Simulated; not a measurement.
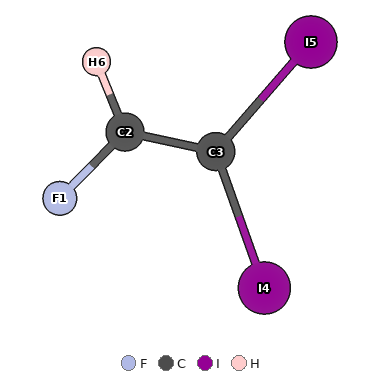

The system is C₂HFI₂, SMILES FC=C(I)I; the picture shows the reference structure. First axis: bond length C2–C3. Second axis: dihedral F1–C2–C3–I4. Nothing is relaxed (all other coordinates rigid). Grid: 9 × 10 points; 54 points were computed and 36 follow by symmetry. Energies are in kJ/mol, from the lowest grid point. The dihedral twists a double bond; near 90° a spin-restricted reference is unreliable. Theory: RKS PBE0-D4/def2-TZVP.

Its coordinates:

```xyz
6

F     0.0934   -1.2905    1.3358
C     0.2069   -0.1037    0.7518
C    -0.1163    0.0976   -0.5177
I    -0.8314   -1.4301   -1.7115
I     0.1043    1.9960   -1.3183
H     0.5851    0.6668    1.4136
```

Range: bond length C2–C3 from 1.140 to 1.855 Å; dihedral F1–C2–C3–I4 from −180 to 144°.

Question: Predict the map.

Answer: The lowest grid point is at bond length C2–C3 = 1.319 Å, dihedral F1–C2–C3–I4 = 0°. Some other grid points that lie below all their computed neighbours, which need not make them true minima: bond length C2–C3 = 1.319 Å, dihedral F1–C2–C3–I4 = −180° (1.0 kJ/mol higher). The highest grid point, bond length C2–C3 = 1.855 Å, dihedral F1–C2–C3–I4 = −108°, lies 459 kJ/mol above the lowest.

| dihedral F1–C2–C3–I4 ↓, bond length C2–C3 → | 1.140 | 1.229 | 1.319 | 1.408 | 1.498 | 1.587 | 1.677 | 1.766 | 1.855 |
| --- | --- | --- | --- | --- | --- | --- | --- | --- | --- |
| 144 | 207 | 91 | 55 | 68 | 111 | 170 | 237 | 306 | 375 |
| 108 | 382 | 256 | 209 | 210 | 241 | 287 | 343 | 401 | 459 |
| 72 | 382 | 256 | 208 | 210 | 240 | 286 | 342 | 400 | 458 |
| 36 | 207 | 91 | 54 | 68 | 110 | 169 | 236 | 306 | 374 |
| 0 | 146 | 33 | 0 | 17 | 64 | 127 | 198 | 271 | 343 |
| −36 | 207 | 91 | 54 | 68 | 110 | 169 | 236 | 306 | 374 |
| −72 | 382 | 256 | 208 | 210 | 240 | 286 | 342 | 400 | 458 |
| −108 | 382 | 256 | 209 | 210 | 241 | 287 | 343 | 401 | 459 |
| −144 | 207 | 91 | 55 | 68 | 111 | 170 | 237 | 306 | 375 |
| −180 | 147 | 34 | 1 | 18 | 65 | 127 | 199 | 272 | 344 |

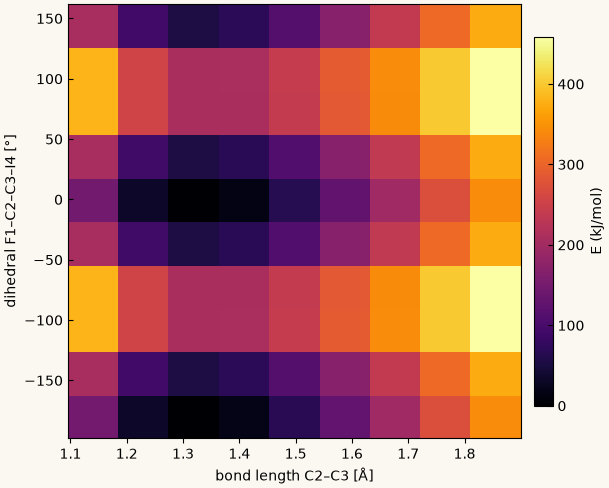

In the figure: one coloured cell a grid point.

Each point was launched as `dft run input.yaml --threads 1 --pin off --max-ram 2560MiB --backend cpu --events-out ev --progress --plain --runs-dir out`. The whole map (54 points run) took 14 min on 1 thread of Arm Neoverse V2, on a shared host.
